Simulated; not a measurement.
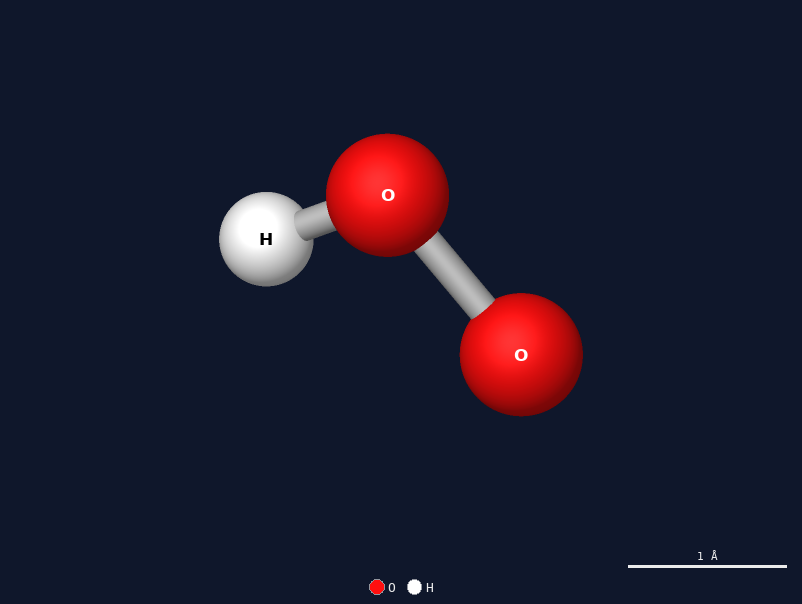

Charge 0, doublet. Geometry: a fixed input geometry, not necessarily a minimum. Basis: STO-3G. Computed at fixed atoms with the program. R, U and RO name restricted, unrestricted and restricted open-shell orbitals; core potentials come with def2 and Stuttgart sets past Kr, some runs use density fitting (about 1 meV), and each entry rests on the lowest determinant that the runs found.

```xyz
3
charge 0, multiplicity 2
O     0.0000    0.0000    0.0000
H     0.0000    0.9118   -0.2328
O     0.0000    0.0000    1.3300
```

Give total energies (hartree), correlation energies and ⟨S²⟩ of the determinant for RO-CCSD(T) (2 frozen); U-CCSD(T) (2 frozen).

| method | energy (Eh) | correlation (mEh) | ⟨S²⟩ |
| --- | --- | --- | --- |
| RO-CCSD(T) (2 frozen) | -148.2725 | -82.5 | 0.75 |
| U-CCSD(T) (2 frozen) | -148.2725 | -81.5 | 0.75 |
